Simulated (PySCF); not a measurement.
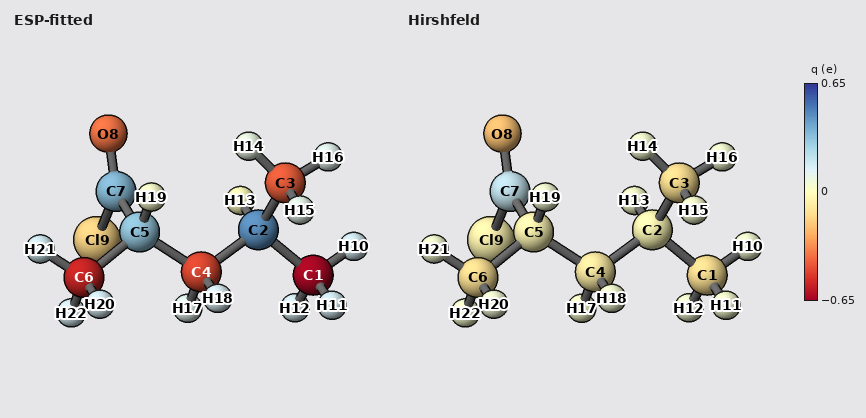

Atomic charges of one calculation by 2 schemes, on one colour scale. Computed geometry: GFN2-xTB optimisation. No frequency run is at hand to confirm it as a minimum. Method: PBE0/pcSseg-1 (PySCF 2.14.0).

> Which scheme gives the most polar picture (largest mean size of the charges)?

The ESP-fitted charges are the largest in size here.

> On which atom do the schemes disagree most?

On C1 (from −0.62 to −0.12 e).

List the charges (e), one line for each set of equivalent atoms.

```json
{"atom": "C1", "ESP-fitted": "−0.62", "Hirshfeld": "−0.12"}
{"atom": "C2", "ESP-fitted": "0.44", "Hirshfeld": "−0.02"}
{"atom": "C3", "ESP-fitted": "−0.42", "Hirshfeld": "−0.12"}
{"atom": "C4", "ESP-fitted": "−0.46", "Hirshfeld": "−0.07"}
{"atom": "C5", "ESP-fitted": "0.31", "Hirshfeld": "−0.03"}
{"atom": "C6", "ESP-fitted": "−0.54", "Hirshfeld": "−0.12"}
{"atom": "C7", "ESP-fitted": "0.34", "Hirshfeld": "0.19"}
{"atom": "O8", "ESP-fitted": "−0.37", "Hirshfeld": "−0.20"}
{"atom": "Cl9", "ESP-fitted": "−0.15", "Hirshfeld": "−0.04"}
{"atom": "H10", "ESP-fitted": "0.15", "Hirshfeld": "0.04"}
{"atom": "H11", "ESP-fitted": "0.16", "Hirshfeld": "0.04"}
{"atom": "H12", "ESP-fitted": "0.15", "Hirshfeld": "0.04"}
{"atom": "H13", "ESP-fitted": "−0.01", "Hirshfeld": "0.03"}
{"atom": "H14", "ESP-fitted": "0.08", "Hirshfeld": "0.04"}
{"atom": "H15", "ESP-fitted": "0.10", "Hirshfeld": "0.04"}
{"atom": "H16", "ESP-fitted": "0.11", "Hirshfeld": "0.04"}
{"atom": "H17", "ESP-fitted": "0.11", "Hirshfeld": "0.03"}
{"atom": "H18", "ESP-fitted": "0.14", "Hirshfeld": "0.04"}
{"atom": "H19", "ESP-fitted": "0.03", "Hirshfeld": "0.05"}
{"atom": "H20", "ESP-fitted": "0.15", "Hirshfeld": "0.05"}
{"atom": "H21", "ESP-fitted": "0.15", "Hirshfeld": "0.04"}
{"atom": "H22", "ESP-fitted": "0.14", "Hirshfeld": "0.03"}
```

The PBE0/pcSseg-1 NMR shielding run behind this (22 atoms in its input) needed 2.6 min of wall time on one thread (processor not recorded).
